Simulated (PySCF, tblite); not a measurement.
# Sn2Cl4: geometry, vibrations, single-point energies, part 2 of 2

tblite 0.8.0 and PySCF 2.14.0. Atoms count from 0. Earlier steps stand in the parts before.

## (9) Relaxing the molecule at PBE0-D3(BJ)/def2-SVP

This step treats Sn2Cl4+ (doublet), labelled `[Cl][Sn]1[Cl+][Sn-]([Cl])[Cl+]1` (the label fixes atoms and charge, not where charge and spin sit).

What the job is given:

```
{"job": {"xc": "PBE0", "basis": "def2-SVP", "d3": "d3bj", "grid": 1, "kind": "geom"}, "charge": 1, "multiplicity": 2}
Sn     0.388297     0.183129     1.997680
Cl    -1.539854    -0.498015     3.186910
Cl     0.569627    -1.548178     0.016888
Sn    -0.387264    -0.184922    -2.032540
Cl     1.541515     0.506769    -3.210174
Cl    -0.559801     1.549242    -0.045105
```

The program printed:

```text
step   0  E = -2268.15873083  max force = 0.006405
step   1  E = -2268.16134745  max force = 0.003336
step   2  E = -2268.16154305  max force = 0.001259
step   3  E = -2268.16168686  max force = 0.004347
step   4  E = -2268.16168620  max force = 0.013923
step   5  E = -2268.16257884  max force = 0.010121
step   6  E = -2268.16477618  max force = 0.008949
step   7  E = -2268.16813400  max force = 0.005409
step   8  E = -2268.16804171  max force = 0.009086
step   9  E = -2268.16866117  max force = 0.002938
step  10  E = -2268.16891024  max force = 0.001010
step  11  E = -2268.16912080  max force = 0.002776
step  12  E = -2268.16919611  max force = 0.005209
step  13  E = -2268.16941085  max force = 0.004523
step  14  E = -2268.16987317  max force = 0.002020
step  15  E = -2268.17041401  max force = 0.002555
step  16  E = -2268.17107837  max force = 0.003082
step  17  E = -2268.17197426  max force = 0.003152
step  18  E = -2268.17585171  max force = 0.012113
step  19  E = -2268.12627970  max force = 0.117921
step  20  E = -2268.17248197  max force = 0.031146
step  21  E = -2268.17630219  max force = 0.017862
step  22  E = -2268.17731644  max force = 0.007111
step  23  E = -2268.17924589  max force = 0.003474
step  24  E = -2268.17862783  max force = 0.010514
step  25  E = -2268.17989324  max force = 0.003114
step  26  E = -2268.17996602  max force = 0.000813
step  27  E = -2268.17997196  max force = 0.001021
step  28  E = -2268.17997989  max force = 0.001199
step  29  E = -2268.17999073  max force = 0.001119
step  30  E = -2268.18000671  max force = 0.000973
step  31  E = -2268.18002629  max force = 0.000768
step  32  E = -2268.18004380  max force = 0.000780
step  33  E = -2268.18005715  max force = 0.000820
step  34  E = -2268.18006368  max force = 0.000831
step  35  E = -2268.18007052  max force = 0.000838
step  36  E = -2268.18007656  max force = 0.000839
step  37  E = -2268.18008223  max force = 0.000839
step  38  E = -2268.18008747  max force = 0.000836
step  39  E = -2268.18008992  max force = 0.000835
step  40  E = -2268.18009102  max force = 0.000828
step  41  E = -2268.18009157  max force = 0.000832
step  42  E = -2268.18009193  max force = 0.000831
step  43  E = -2268.18009227  max force = 0.000830
step  44  E = -2268.18009263  max force = 0.000830
step  45  E = -2268.18009296  max force = 0.000828
optimisation not converged
```

It took 10 min on 1 thread of Intel Xeon Platinum 8375C at 2.90GHz, shared host; peak memory 0.59 GiB.

Step by step: (not every step is listed) (the energy doesn't fall at every step)

| step | energy from step 0 (eV) | largest force component (eV/Å) |
| --- | --- | --- |
| 0 | 0.0000 | 0.3294 |
| 1 | -0.0712 | 0.1715 |
| 2 | -0.0765 | 0.0647 |
| 3 | -0.0804 | 0.2235 |
| 4 | -0.0804 | 0.7159 |
| 5 | -0.1047 | 0.5204 |
| 6 | -0.1645 | 0.4602 |
| 7 | -0.2559 | 0.2781 |
| 8 | -0.2534 | 0.4672 |
| 11 | -0.2827 | 0.1427 |
| 14 | -0.3032 | 0.1039 |
| 17 | -0.3604 | 0.1621 |
| 20 | -0.3742 | 1.6016 |
| 23 | -0.5582 | 0.1786 |
| 26 | -0.5778 | 0.0418 |
| 29 | -0.5785 | 0.0575 |
| 32 | -0.5800 | 0.0401 |
| 35 | -0.5807 | 0.0431 |
| 38 | -0.5811 | 0.0430 |
| 40 | -0.5812 | 0.0426 |
| 41 | -0.5813 | 0.0428 |
| 42 | -0.5813 | 0.0427 |
| 43 | -0.5813 | 0.0427 |
| 44 | -0.5813 | 0.0427 |
| 45 | -0.5813 | 0.0426 |

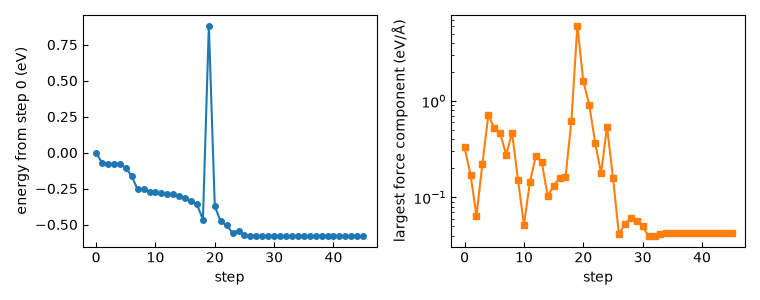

Energy and largest force along the relaxation.

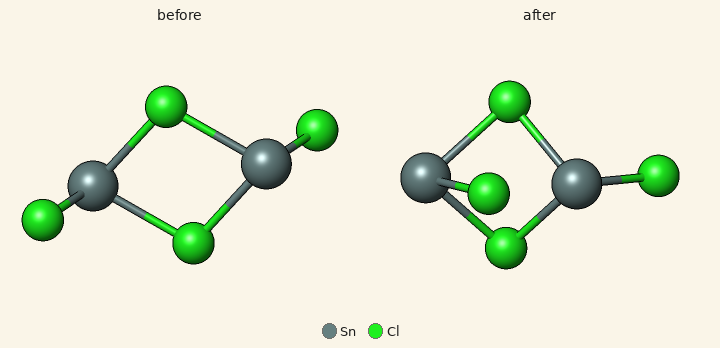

The geometry before (left) and after (right).

Close pairs (by a distance rule), those that changed most:

```csv
bond,before (Å),after (Å),change (Å)
Sn0–Cl4,5.344,2.717,-2.627
Sn3–Cl4,2.363,2.561,+0.198
Sn0–Cl5,2.634,2.539,-0.095
Sn0–Cl2,2.637,2.543,-0.094
Sn0–Cl1,2.366,2.356,-0.009
Cl2–Sn3,2.641,2.634,-0.007
Sn3–Cl5,2.643,2.644,+0.001
```

The final coordinates are the input of the step that follows.

The optimisation stopped before it met its thresholds, so this geometry is not quite a stationary point, and what follows inherits that.

```csv
at the end point,value
point group (found at 0.08 Å tolerance),Cs
"rotational constants (GHz, main isotopes)","1.155, 0.376, 0.366"
⟨S²⟩,0.755
```

## (10) Single point (Sn₂Cl₄): PBE0-D3(BJ)/ma-def2-SVP

Geometry: PBE0-D3(BJ)/def2-SVP, that of another charge or spin state.

What the job is given:

```
{"job": {"kind": "sp", "xc": "PBE0", "basis": "ma-def2-SVP", "d3": "d3bj", "grid": 2}, "charge": 0, "multiplicity": 1}
Sn     0.245050     0.331887     1.086130
Cl    -1.288548     0.402312     2.873476
Cl    -0.288512    -1.864535    -0.078795
Sn     0.213973    -0.504102    -2.277374
Cl     2.169280     0.300384    -0.832072
Cl    -1.038797     1.342115    -0.857796
```

The program printed:

```text
coarse grid: 41320 points
cycle   1  E = -2262.7243480439  dE = -3.996e+01  |g| = 4.557e+00  |ddm| = 1.536e+01
cycle   2  E = -2120.2638936453  dE =  1.425e+02  |g| = 1.822e+01  |ddm| = 1.508e+02
cycle   3  E = -2267.6457459564  dE = -1.474e+02  |g| = 1.675e+00  |ddm| = 1.504e+02
cycle   4  E = -2268.3619760240  dE = -7.162e-01  |g| = 6.972e-01  |ddm| = 5.062e+00
cycle   5  E = -2268.4818141292  dE = -1.198e-01  |g| = 1.664e-01  |ddm| = 1.793e+00
cycle   6  E = -2268.4893202879  dE = -7.506e-03  |g| = 6.891e-02  |ddm| = 6.338e-01
cycle   7  E = -2268.4907328323  dE = -1.413e-03  |g| = 1.513e-02  |ddm| = 1.539e-01
cycle   8  E = -2268.4907936335  dE = -6.080e-05  |g| = 6.291e-03  |ddm| = 3.684e-02
cycle   9  E = -2268.4908077708  dE = -1.414e-05  |g| = 6.489e-04  |ddm| = 1.200e-02
cycle  10  E = -2268.4908078074  dE = -3.655e-08  |g| = 6.627e-04  |ddm| = 2.443e-03
final grid: 75072 points
cycle  11  E = -2268.4906566961  dE = -3.471e-08  |g| = 8.905e-04  |ddm| = 3.008e-03
cycle  12  E = -2268.4906564926  dE =  2.036e-07  |g| = 1.190e-03  |ddm| = 3.343e-03
cycle  13  E = -2268.4906569543  dE = -4.617e-07  |g| = 5.113e-05  |ddm| = 1.902e-03
cycle  14  E = -2268.4906569550  dE = -7.403e-10  |g| = 1.206e-05  |ddm| = 1.114e-04
converged SCF energy = -2268.4906569550
```

Run time: 8.3 s. Hardware: 1 thread of Intel Xeon Platinum 8375C at 2.90GHz, shared host; peak memory 0.62 GiB.

## (11) Single point (Sn2Cl4+ (doublet)): PBE0-D3(BJ)/ma-def2-SVP

Geometry: PBE0-D3(BJ)/def2-SVP.

What the job is given:

```
{"job": {"kind": "sp", "xc": "PBE0", "basis": "ma-def2-SVP", "d3": "d3bj", "grid": 2}, "charge": 1, "multiplicity": 2}
Sn     0.245050     0.331887     1.086130
Cl    -1.288548     0.402312     2.873476
Cl    -0.288512    -1.864535    -0.078795
Sn     0.213973    -0.504102    -2.277374
Cl     2.169280     0.300384    -0.832072
Cl    -1.038797     1.342115    -0.857796
```

The program printed:

```text
final grid: 75072 points
cycle   1  E = -2268.1689241436  dE = -4.863e-03  |g| = 1.800e-01  |ddm| = 8.966e-01
cycle   2  E = -2268.1631231155  dE =  5.801e-03  |g| = 2.060e-01  |ddm| = 8.040e-01
cycle   3  E = -2268.1907214759  dE = -2.760e-02  |g| = 2.353e-02  |ddm| = 4.184e-01
cycle   4  E = -2268.1910466056  dE = -3.251e-04  |g| = 7.621e-03  |ddm| = 4.956e-02
cycle   5  E = -2268.1910896769  dE = -4.307e-05  |g| = 2.104e-03  |ddm| = 1.704e-02
cycle   6  E = -2268.1910937734  dE = -4.096e-06  |g| = 6.578e-04  |ddm| = 5.949e-03
cycle   7  E = -2268.1910943267  dE = -5.532e-07  |g| = 3.096e-04  |ddm| = 2.409e-03
cycle   8  E = -2268.1910944419  dE = -1.152e-07  |g| = 1.312e-04  |ddm| = 1.135e-03
cycle   9  E = -2268.1910944598  dE = -1.793e-08  |g| = 5.710e-05  |ddm| = 4.296e-04
cycle  10  E = -2268.1910944635  dE = -3.702e-09  |g| = 1.968e-05  |ddm| = 1.709e-04
converged SCF energy = -2268.1910944635
```

It took 17 s on 1 thread of Intel Xeon Platinum 8375C at 2.90GHz, shared host; peak memory 0.62 GiB.

## (12) Results

The summary covers parts 1 to 2.

```
                                 quantity                 value
strongest single infrared mode (GFN2-xTB)  211 cm⁻¹, 113 km/mol
             zero-point energy (GFN2-xTB)          2.7 kcal/mol
                              point group                   C2h
     rotational constants (main isotopes)  1.04, 0.32, 0.31 GHz
    surface potential, least and greatest    -0.80 V and 2.24 V
```

No mode is imaginary among the 12: a minimum at this level. The strongest single mode, at 211 cm⁻¹, moves mainly Cl2 and Cl5. GFN2-xTB is a fitted tight-binding method: band positions and strengths are rough. Its intensities can rank the bands wrongly. Over 7 steps the energy fell by 0.053 eV; of the close pairs, Sn0–Cl1 changed most, 2.349 to 2.393 Å (PBE0/def2-SVP). Steps that list no spin-orbit terms leave them out, which matters at and beside the heavy atoms. At PBE0/ma-def2-SVP, counted by nearest atom on the grid, the HOMO lies on Sn0, Sn3 about 23 % each; 4 Cl atoms about 14 % each, the LUMO on Sn0, Sn3 about 37 % each; Cl2, Cl5 about 9 % each.
